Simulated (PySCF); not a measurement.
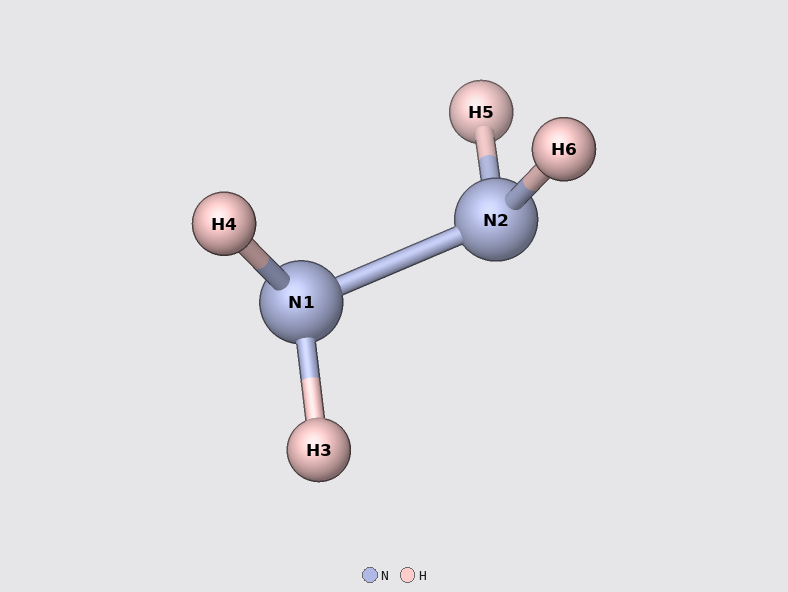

The geometry was computed by an optimisation with PBE0-D3(BJ)/def2-SVP. No frequency run is at hand to confirm it as a minimum. Method: delta-SCF UKS HF, pcX-2 on the ionised atom, pcseg-1 elsewhere, spin-free X2C (PySCF 2.14.0).

Give the core-electron binding energies (to vacuum) of N1 1s.

```tsv
atom	level	binding energy (eV)
N1	1s	405.6
```

Timing: the PySCF run behind this (6 atoms in its input) took 0.7 s of wall time on one thread of Arm Neoverse N1, with a peak memory of 0.28 GiB. The host was shared, so the time is rough.
